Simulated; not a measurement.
## ReSe (built on the sites of a database entry of MnS): heat capacity C_V against temperature, fitted and tested on a withheld row

System: ReSe (built on the sites of a database entry of MnS), 1 Re and 1 Se in the cell, space group F-43m. Cell as run: a = 3.897, b = 3.897, c = 3.897 Å, angles 60.0, 60.0, 60.0°, 2 atoms. From the study “Lattice dynamics of ReSe (built on the sites of a database entry of MnS)”.

Method: DFT r2SCAN, scalar-relativistic, plane waves, PAW. Settings shared by all rows: cutoff 500 eV, 12×12×12 k-mesh, 2×2×2 q-mesh, Methfessel-Paxton occupations, smearing width 0.15 eV. The q mesh stands for a supercell only 7.8 Å across, so branches between the solved wavevectors are rough. The phonon runs are without spin polarisation, although the cell has an odd electron count. Spin-orbit coupling is left out, which can matter for the heavy elements here. The starting cell was built on a prototype and not taken from a measurement, so the phase need not exist. These are harmonic frequencies at zero temperature: anharmonic shifts, linewidths and thermal expansion are left out.

Harmonic thermodynamic functions per atom, from the density of states. Interpolated from a 2×2×2 q mesh, rough between the solved points.

The table, with one value held back:

| temperature (K) | heat capacity C_V (J/mol-atom/K) |
| --- | --- |
| 0 | 0.00 |
| 50 | 9.47 |
| 100 | 15.36 |
| 200 | 21.36 |
| 300 | ? |
| 400 | 23.93 |
| 500 | 24.28 |
| 600 | 24.48 |
| 700 | 24.60 |
| 800 | 24.68 |
| 900 | 24.74 |
| 1000 | 24.77 |

Q: What heat capacity C_V should the row at temperature = 300 K hold? Fit a suitable law to the other rows.

**Law.** At high temperature the harmonic heat capacity approaches 3R as C_V = 3R (1 − Θ²/20T² + b/T⁴), a parabola in 1/T², with Θ the second-moment Debye temperature. Only rows above 0.85 × 3R are used. In symbols, C_V = c0 + c1 w + c2 w², w = 10⁴/T², with heat capacity C_V in J/mol-atom/K.

**Fit.** Least squares on 8 rows gives c0 = 24.9404, c1 = -16.8305 and c2 = 10.0359.

| temperature (K) | w | computed | fit | computed − fit |
| --- | --- | --- | --- | --- |
| 200 | 0.25 | 21.36 | 21.360 | 0.000 |
| 400 | 0.0625 | 23.93 | 23.928 | 0.002 |
| 500 | 0.04 | 24.28 | 24.283 | -0.003 |
| 600 | 0.027778 | 24.48 | 24.481 | -0.001 |
| 700 | 0.020408 | 24.60 | 24.601 | -0.001 |
| 800 | 0.015625 | 24.68 | 24.680 | 0.000 |
| 900 | 0.012346 | 24.74 | 24.734 | 0.006 |
| 1000 | 0.01 | 24.77 | 24.773 | -0.003 |

The intercept, 24.94, stands against 3R = 24.94 J/(mol K). From the linear term, Θ = √(−20 × 10⁴ c1 / c0) = 367 K.

**Prediction.** At temperature = 300 K, w = 0.11111, so the law predicts 23.194 J/mol-atom/K. The computed value is 23.20 J/mol-atom/K, within one unit of its last digit of the prediction. The row lies between fitted rows, so this is an interpolation. The miss is of the size of the rounding of the printed values.

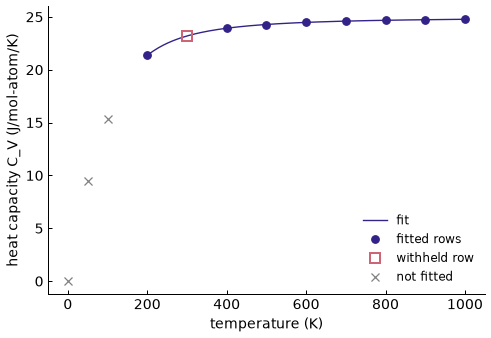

The rows, the fitted law and the withheld row.

Measured cost: 4.9 min on 4 threads of Arm Neoverse V2, shared host (DFPT phonons, r2SCAN, ReSe, 2 atoms, k-mesh 12×12×12, cutoff 500 eV, q-mesh 2×2×2).

[Hosts, paths, dates, database ids (printed as entryN), source tags and the programs' standing remarks are cut or masked in the printed files.]
